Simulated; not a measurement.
Geometry relaxation of Si$_{2}$H$_{7}$O

Si$_{2}$H$_{7}$O, multiplicity 2, computed with UHF/6-31G*.

The input holds or restrains some coordinates. It belongs to a series of runs on one base structure; here: pulled along the bonds that form and break, towards end A. Figures and captions count atoms from 1; the log counts them from 0 in places.

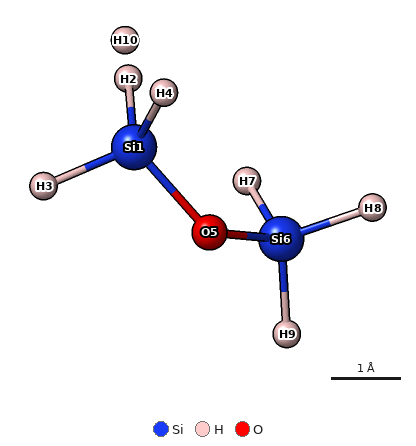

**Figure 1.** The starting structure (ball-and-stick view, seen at a tilt; atoms are numbered from 1 in the order of the input). Bond lengths as drawn: H–Si 1.46 to 1.71 Å and O–Si 1.68 Å.

Input file
```yaml
crystal:
  periodic: [false, false, false]
  atoms:
    - { symbol: Si, position_ang: [0.0, 0.0, 0.0] }
    - { symbol: H, position_ang: [0.0, 0.0, 1.71] }
    - { symbol: H, position_ang: [1.3768, 0.0, -0.4862] }
    - { symbol: H, position_ang: [-0.6877, 1.1914, -0.4862] }
    - { symbol: O, position_ang: [-0.7913, -1.3709, -0.5594] }
    - { symbol: Si, position_ang: [-1.673, -2.4329, 0.3983] }
    - { symbol: H, position_ang: [-1.2634, -2.287, 1.792] }
    - { symbol: H, position_ang: [-3.0964, -2.1323, 0.2761] }
    - { symbol: H, position_ang: [-1.4264, -3.8036, -0.0398] }
    - { symbol: H, position_ang: [0.0, 0.0, 2.67] }
magnetization:
  spin_polarized: true
  initial_magnetization: 1
basis:
  gaussian: { orbitals: "6-31G*" }
hamiltonian:
  xc: hf
relax:
  f_tol: 0.15
  max_steps: 25
  restrain:
    - { distance: [1, 9], at: 1.86, k: 30.0 }
    - { distance: [0, 1], at: 1.46, k: 30.0 }
```

Launch command:
```bash
dft run input.yaml --threads 1 --pin off --max-ram 2048MiB --backend cpu --events-out ev --progress --plain --runs-dir out
```

What the program printed
```
The last accepted step is kept in [file] (removed where the run ends without a failure and the disk answers)
Engine: dft, aarch64-unknown-linux-gnu
Functional definition: HF
  exchange = exact_x
  correlation = 0
723 factors; integrals over basis functions are off by at most 6.6e-4 eV
mean field evaluation 1: about -17867.0972 eV, gradient 2.5e1 eV
mean field evaluation 2: about -17867.1638 eV, gradient 2.5e1 eV
mean field evaluation 4: about -17870.1879 eV, gradient 2.8e0 eV
mean field evaluation 8: about -17870.3047 eV, gradient 1.2e-1 eV
mean field -17870.30515748 eV, -656.7216016094 hartree, gradient 2.5e-5 eV, S^2 0.778803; 0 other end points of the search recorded, 0 dependent functions left out
the calculation of the forces begins
reference -17870.30515748 eV, -656.7216016094 hartree; 22, 21 occupied and 45, 46 virtual orbitals, 723 factors
relax step   1: F+E_penalty+E_count = -17870.30515748 eV  Δ(F+E_penalty+E_count) = +0.000e0 eV  max|allowed force component| = 1.362e0 eV/Å  E_restraint = 13.08750000 eV  max|allowed force component, restraints' pulls added| = 3.447e1 eV/Å  Δτ_max = 0.0000 Å  (36 SCF iters, accepted)
  distance H 1 - H 9 = 0.9600 Å
  distance Si 0 - H 1 = 1.7100 Å
these checks for a lower state are left out or cut short: starts, cluster_reference, orbital_swaps, neighbouring_geometries, increment
723 factors; integrals over basis functions are off by at most 7.3e-4 eV
mean field evaluation 16: about -17870.6561 eV, gradient 2.3e-1 eV
mean field -17870.65645000 eV, -656.7345113715 hartree, gradient 1.5e-5 eV, S^2 0.757739; 0 other end points of the search recorded, 0 dependent functions left out
the calculation of the forces begins
reference -17870.65645000 eV, -656.7345113715 hartree; 22, 21 occupied and 45, 46 virtual orbitals, 723 factors
relax step   2: F+E_penalty+E_count = -17870.65645000 eV  Δ(F+E_penalty+E_count) = -3.513e-1 eV  max|allowed force component| = 1.115e0 eV/Å  E_restraint = 4.03109245 eV  max|allowed force component, restraints' pulls added| = 1.836e1 eV/Å  Δτ_max = 0.1934 Å  (38 SCF iters, accepted)
  distance H 1 - H 9 = 1.3454 Å
  distance Si 0 - H 1 = 1.5228 Å
these checks for a lower state are left out or cut short: starts, cluster_reference, orbital_swaps, neighbouring_geometries, increment
723 factors; integrals over basis functions are off by at most 6.7e-4 eV
mean field -17870.85054617 eV, -656.7416442742 hartree, gradient 1.3e-5 eV, S^2 0.751264; 0 other end points of the search recorded, 0 dependent functions left out
the calculation of the forces begins
reference -17870.85054617 eV, -656.7416442742 hartree; 22, 21 occupied and 45, 46 virtual orbitals, 723 factors
relax step   3: F+E_penalty+E_count = -17870.85054617 eV  Δ(F+E_penalty+E_count) = -1.941e-1 eV  max|allowed force component| = 1.697e0 eV/Å  E_restraint = 0.45044989 eV  max|allowed force component, restraints' pulls added| = 5.477e0 eV/Å  Δτ_max = 0.1958 Å  (33 SCF iters, accepted)
  distance H 1 - H 9 = 1.6971 Å
  distance Si 0 - H 1 = 1.4009 Å
these checks for a lower state are left out or cut short: starts, cluster_reference, orbital_swaps, neighbouring_geometries, increment
723 factors; integrals over basis functions are off by at most 6.9e-4 eV
mean field evaluation 32: about -17871.0357 eV, gradient 7.3e-4 eV
mean field -17871.03569038 eV, -656.7484481985 hartree, gradient 1.6e-5 eV, S^2 0.750767; 0 other end points of the search recorded, 0 dependent functions left out
the calculation of the forces begins
reference -17871.03569038 eV, -656.7484481985 hartree; 22, 21 occupied and 45, 46 virtual orbitals, 723 factors
relax step   4: F+E_penalty+E_count = -17871.03569038 eV  Δ(F+E_penalty+E_count) = -1.851e-1 eV  max|allowed force component| = 4.077e-1 eV/Å  E_restraint = 0.00082317 eV  max|allowed force component, restraints' pulls added| = 4.077e-1 eV/Å  Δτ_max = 0.1984 Å  (32 SCF iters, accepted)
  distance H 1 - H 9 = 1.8644 Å
  distance Si 0 - H 1 = 1.4659 Å
these checks for a lower state are left out or cut short: starts, cluster_reference, orbital_swaps, neighbouring_geometries, increment
723 factors; integrals over basis functions are off by at most 6.9e-4 eV
mean field -17871.09335811 eV, -656.7505674484 hartree, gradient 1.8e-5 eV, S^2 0.750738; 0 other end points of the search recorded, 0 dependent functions left out
the calculation of the forces begins
reference -17871.09335811 eV, -656.7505674484 hartree; 22, 21 occupied and 45, 46 virtual orbitals, 723 factors
relax step   5: F+E_penalty+E_count = -17871.09335811 eV  Δ(F+E_penalty+E_count) = -5.767e-2 eV  max|allowed force component| = 7.744e-1 eV/Å  E_restraint = 0.00282202 eV  max|allowed force component, restraints' pulls added| = 5.685e-1 eV/Å  Δτ_max = 0.2000 Å  (31 SCF iters, accepted)
  distance H 1 - H 9 = 1.8719 Å
  distance Si 0 - H 1 = 1.4669 Å
these checks for a lower state are left out or cut short: starts, cluster_reference, orbital_swaps, neighbouring_geometries, increment
723 factors; integrals over basis functions are off by at most 7.0e-4 eV
mean field -17871.12074009 eV, -656.7515737177 hartree, gradient 2.7e-5 eV, S^2 0.750759; 0 other end points of the search recorded, 0 dependent functions left out
the calculation of the forces begins
reference -17871.12074009 eV, -656.7515737177 hartree; 22, 21 occupied and 45, 46 virtual orbitals, 723 factors
relax step   6: F+E_penalty+E_count = -17871.12074009 eV  Δ(F+E_penalty+E_count) = -2.738e-2 eV  max|allowed force component| = 4.295e-1 eV/Å  E_restraint = 0.01023711 eV  max|allowed force component, restraints' pulls added| = 4.295e-1 eV/Å  Δτ_max = 0.1744 Å  (29 SCF iters, accepted)
  distance H 1 - H 9 = 1.8800 Å
  distance Si 0 - H 1 = 1.4768 Å
these checks for a lower state are left out or cut short: starts, cluster_reference, orbital_swaps, neighbouring_geometries, increment
723 factors; integrals over basis functions are off by at most 6.9e-4 eV
mean field -17871.13682307 eV, -656.7521647563 hartree, gradient 2.0e-5 eV, S^2 0.750767; 0 other end points of the search recorded, 0 dependent functions left out
the calculation of the forces begins
reference -17871.13682307 eV, -656.7521647563 hartree; 22, 21 occupied and 45, 46 virtual orbitals, 723 factors
relax step   7: F+E_penalty+E_count = -17871.13682307 eV  Δ(F+E_penalty+E_count) = -1.608e-2 eV  max|allowed force component| = 3.543e-1 eV/Å  E_restraint = 0.00321174 eV  max|allowed force component, restraints' pulls added| = 5.059e-2 eV/Å  Δτ_max = 0.1110 Å  (30 SCF iters, accepted)
  distance H 1 - H 9 = 1.8716 Å
  distance Si 0 - H 1 = 1.4689 Å
723 factors; integrals over basis functions are off by at most 6.9e-4 eV
mean field evaluation 64: about -17871.1338 eV, gradient 4.0e-1 eV
```

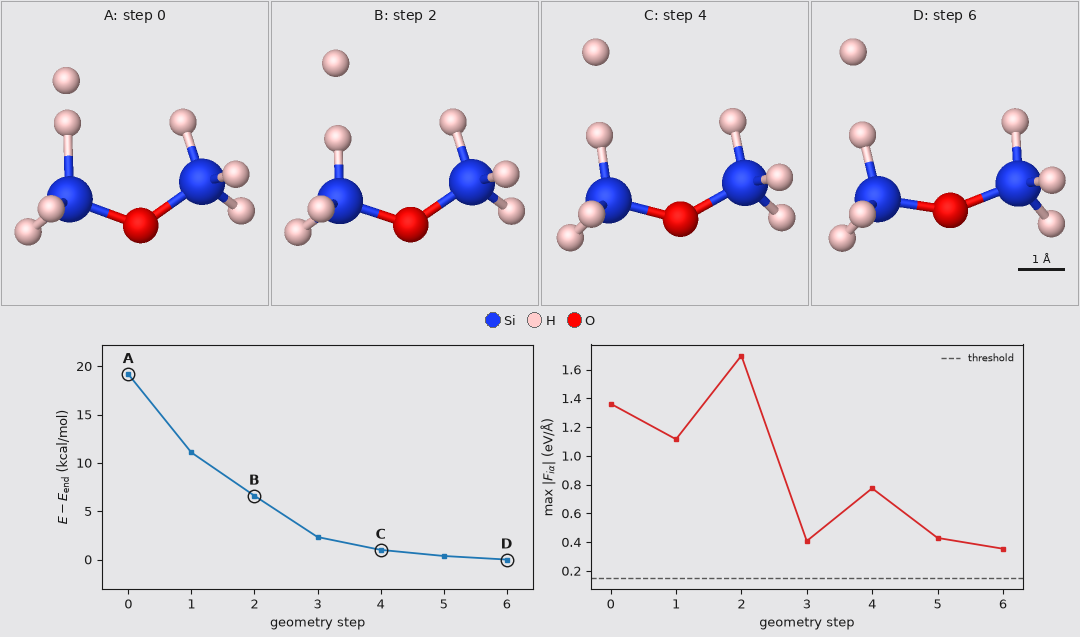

**Figure 2.** Frames of the restrained relaxation (ball-and-stick view, seen at a tilt) above the curves, on which the letters mark them (the first geometry is step 0 here and step 1 in the log).

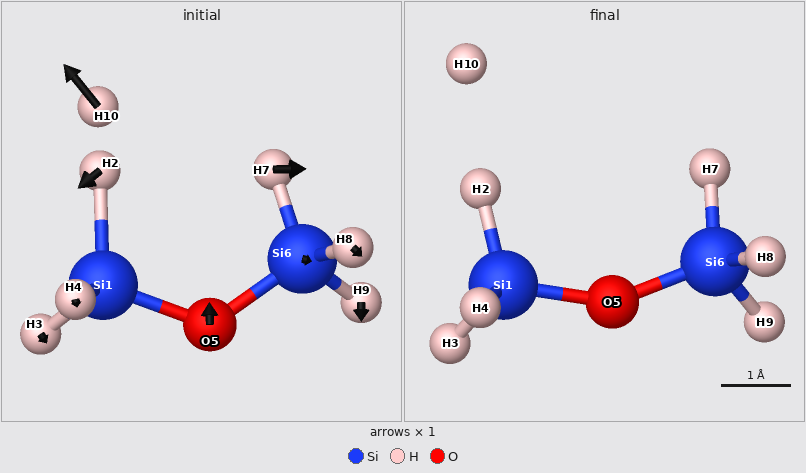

**Figure 3.** Before (left) and after (right) the restrained relaxation, at one scale (ball-and-stick view, seen at a tilt). The black arrows give the displacements, at true length. The atom that moves furthest after the best rigid fit is H10 (0.81 Å). By element the largest moves are H 0.81 Å, O 0.33 Å, Si 0.15 Å. Among the contacts that change: Si1–H2 1.710 → 1.469 Å, O5–Si6 1.680 → 1.632 Å, Si6–H7 1.460 → 1.476 Å, Si1–H3 1.460 → 1.470 Å. Among the angles that change: Si1–O5–Si6 125.0° → 150.2°. The energy falls by 19.2 kcal/mol in 6 geometry steps. The largest force component goes from 1.4 to 0.35 eV/Å. (Atoms are counted from 1 in the order of the input.)

```
mean field -17871.13682307 eV, -656.7521647563 hartree, gradient 2.0e-5 eV, S^2 0.750767; 1 other end points of the search recorded, 0 dependent functions left out
the calculation of the forces begins
reference -17871.13682307 eV, -656.7521647563 hartree; 22, 21 occupied and 45, 46 virtual orbitals, 723 factors
Total energy: -17871.13682307 eV, -656.7521647563 hartree
Atom 0 at     0.025019     0.034459     0.008222 Å, force    -0.032141    -0.030221    -0.222960 eV/Å
Atom 1 at     0.182498     0.282634     1.447429 Å, force     0.023155     0.023916    -0.094986 eV/Å
Atom 2 at     1.351723    -0.089826    -0.612251 Å, force     0.050586     0.007459    -0.027906 eV/Å
Atom 3 at    -0.691492     1.168888    -0.597083 Å, force    -0.009739     0.030019    -0.021963 eV/Å
Atom 4 at    -0.816286    -1.344425    -0.228748 Å, force    -0.011783     0.000443     0.024347 eV/Å
Atom 5 at    -1.751692    -2.549296     0.351476 Å, force    -0.032936    -0.001552     0.022724 eV/Å
Atom 6 at    -1.523385    -2.715678     1.799933 Å, force    -0.002500    -0.009148     0.005418 eV/Å
Atom 7 at    -3.175313    -2.238601     0.131510 Å, force    -0.005303    -0.005895    -0.011071 eV/Å
Atom 8 at    -1.413613    -3.801493    -0.338555 Å, force     0.003359    -0.047012    -0.027902 eV/Å
Atom 9 at     0.251141     0.418037     3.312867 Å, force     0.017301     0.031993     0.354299 eV/Å
Dipole moment:    -0.006562     0.017960     0.067466 e Å
```

Trajectory as extended XYZ (Å, eV, eV/Å), 7 frames, from step=1 to step=7
```
10
Properties=species:S:1:pos:R:3:forces:R:3 step=1 energy=-17870.30516
Si    0.0000    0.0000    0.0000   -0.4460  -0.9172  -0.8018
H     0.0000    0.0000    1.7100    0.0245   0.0626   0.0273
H     1.3768    0.0000   -0.4862    0.2948   0.0012  -0.0555
H    -0.6877    1.1914   -0.4862   -0.1575   0.3143  -0.0548
O    -0.7913   -1.3709   -0.5594   -0.0171   0.2260   1.3625
Si   -1.6730   -2.4329    0.3983    0.4628   0.4422  -0.9381
H    -1.2634   -2.2870    1.7920    0.0489  -0.0061   0.2638
H    -3.0964   -2.1323    0.2761   -0.2822   0.0528   0.0083
H    -1.4264   -3.8036   -0.0398    0.0511  -0.2064  -0.0969
H     0.0000    0.0000    2.6700    0.0206   0.0305   0.2853
10
Properties=species:S:1:pos:R:3:forces:R:3 step=2 energy=-17870.65645
Si   -0.0018   -0.0042   -0.0048   -0.2743  -0.5854  -0.2982
H     0.0004    0.0010    1.5180    0.0109   0.0406  -1.0360
H     1.3801   -0.0004   -0.4869    0.1649  -0.0171  -0.0596
H    -0.6896    1.1946   -0.4867   -0.0961   0.1716  -0.0465
O    -0.7912   -1.3700   -0.5495   -0.0018   0.1989   1.1154
Si   -1.6715   -2.4318    0.3931    0.3205   0.3118  -0.6525
H    -1.2633   -2.2874    1.7937    0.0157  -0.0234   0.1592
H    -3.0993   -2.1316    0.2760   -0.2027   0.0354  -0.0066
H    -1.4255   -3.8060   -0.0415    0.0476  -0.1571  -0.1035
H     0.0003    0.0005    2.8634    0.0153   0.0247   0.9282
10
Properties=species:S:1:pos:R:3:forces:R:3 step=3 energy=-17870.85055
Si   -0.0023   -0.0061   -0.0388   -0.1567  -0.3308  -1.6968
H     0.0006    0.0021    1.3621    0.0345   0.0747   1.4608
H     1.3845   -0.0017   -0.4918    0.2273  -0.0191  -0.2638
H    -0.6926    1.1983   -0.4911   -0.1165   0.2075  -0.2474
O    -0.7923   -1.3709   -0.5395   -0.0712   0.0068   0.5682
Si   -1.6695   -2.4299    0.3881    0.1594   0.1497  -0.3668
H    -1.2637   -2.2884    1.7955   -0.0118  -0.0350   0.0690
H    -3.1025   -2.1311    0.2755   -0.1143   0.0160  -0.0171
H    -1.4244   -3.8085   -0.0443    0.0387  -0.0874  -0.0964
H     0.0006    0.0008    3.0592    0.0106   0.0177   0.5904
10
Properties=species:S:1:pos:R:3:forces:R:3 step=4 energy=-17871.03569
Si   -0.0010   -0.0048   -0.0729    0.0207  -0.0058  -0.3479
H     0.0181    0.0328    1.3924    0.0566   0.0970  -0.0293
H     1.3868   -0.0077   -0.5690   -0.0680  -0.0460  -0.0680
H    -0.6943    1.2008   -0.5649    0.0055  -0.0688  -0.0606
O    -0.7960   -1.3755   -0.5329   -0.0181   0.0695   0.4077
Si   -1.6746   -2.4374    0.3773    0.0249  -0.0046  -0.1709
H    -1.2756   -2.3070    1.7924   -0.0306  -0.0480  -0.0156
H    -3.1129   -2.1365    0.2651   -0.0007  -0.0158  -0.0259
H    -1.4221   -3.8155   -0.0695    0.0041   0.0132  -0.0576
H     0.0102    0.0155    3.2568    0.0057   0.0093   0.3681
10
Properties=species:S:1:pos:R:3:forces:R:3 step=5 energy=-17871.09336
Si    0.0127    0.0184   -0.0217   -0.0496  -0.1780  -0.7744
H     0.1000    0.1551    1.4362    0.0084   0.0269  -0.0723
H     1.3619   -0.0453   -0.6123    0.0109   0.0068   0.1045
H    -0.6846    1.1815   -0.6014   -0.0106   0.0216   0.1092
O    -0.8035   -1.3576   -0.4202   -0.0706   0.0411   0.5471
Si   -1.7105   -2.4845    0.3715    0.1212   0.0481  -0.3897
H    -1.3785   -2.4773    1.8067   -0.0090   0.0001   0.0552
H    -3.1448   -2.1947    0.2020   -0.0124   0.0216   0.0355
H    -1.4233   -3.8126   -0.1939    0.0044  -0.0023   0.0257
H     0.1091    0.1816    3.3078    0.0074   0.0138   0.3592
10
Properties=species:S:1:pos:R:3:forces:R:3 step=6 energy=-17871.12074
Si    0.0248    0.0333   -0.0146   -0.1208  -0.2579  -0.2320
H     0.1598    0.2484    1.4402   -0.0225  -0.0723  -0.2287
H     1.3748   -0.0828   -0.6030   -0.1189   0.0813  -0.0095
H    -0.7022    1.1875   -0.5795    0.1005  -0.0462  -0.0447
O    -0.8119   -1.3502   -0.3300   -0.1051  -0.0269   0.4295
Si   -1.7402   -2.5314    0.3530    0.2601   0.1730  -0.1534
H    -1.4750   -2.6162    1.8090    0.0178  -0.0029  -0.1385
H    -3.1714   -2.2303    0.1680    0.0215  -0.0055  -0.0430
H    -1.4178   -3.8250   -0.2863   -0.0447   0.1341   0.0744
H     0.1977    0.3315    3.3180    0.0120   0.0232   0.3458
10
Properties=species:S:1:pos:R:3:forces:R:3 step=7 energy=-17871.13682
Si    0.0250    0.0345    0.0082   -0.0321  -0.0302  -0.2230
H     0.1825    0.2826    1.4474    0.0232   0.0239  -0.0950
H     1.3517   -0.0898   -0.6123    0.0506   0.0075  -0.0279
H    -0.6915    1.1689   -0.5971   -0.0097   0.0300  -0.0220
O    -0.8163   -1.3444   -0.2287   -0.0118   0.0004   0.0243
Si   -1.7517   -2.5493    0.3515   -0.0329  -0.0016   0.0227
H    -1.5234   -2.7157    1.7999   -0.0025  -0.0091   0.0054
H    -3.1753   -2.2386    0.1315   -0.0053  -0.0059  -0.0111
H    -1.4136   -3.8015   -0.3386    0.0034  -0.0470  -0.0279
H     0.2511    0.4180    3.3129    0.0173   0.0320   0.3543
```

Key numbers

```csv
quantity,value
outcome,converged under the restraints of the input
total energy,−17871.1368 eV
mean-field energy,−17871.1368 eV
⟨S²⟩,0.751
"largest force (length of the vector) at the end, held atoms and coordinates included",0.356 eV/Å
hardware,"1 thread of Arm Neoverse V2, 24 GiB of memory available, shared host"
wall time,8.8 s
peak memory,0.14 GiB
```
